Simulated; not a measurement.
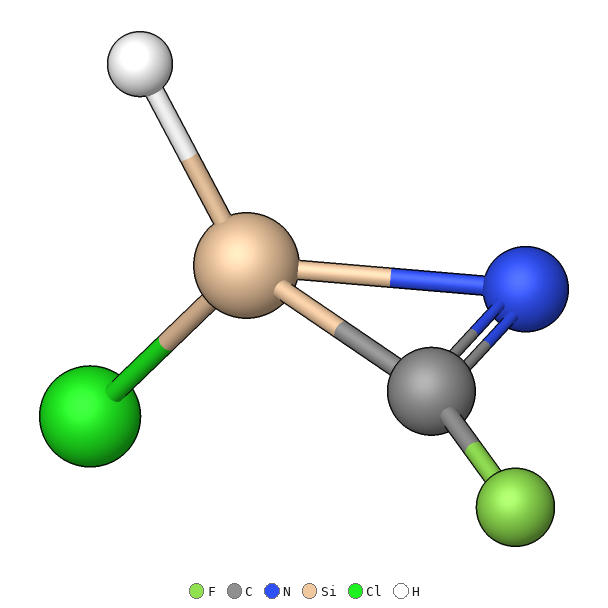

Sticks follow a distance rule. Harmonic vibrations computed with RKS PBE0-D4/def2-TZVP at a stationary point of the same level.

### Minimum or transition state?

A minimum: no imaginary frequency, and the lowest mode lies at 141 cm⁻¹.

### List the wavenumbers.

12 modes: 141, 229, 375, 447, 550, 598, 732, 786, 832, 1320, 1678, 2305 cm⁻¹.

A run of the PBE0-D4/def2-TZVP vibrational analysis behind this (6 atoms in its input) took 2 min on 2 threads of Arm Neoverse V1. The host was shared, and the program was a development build.
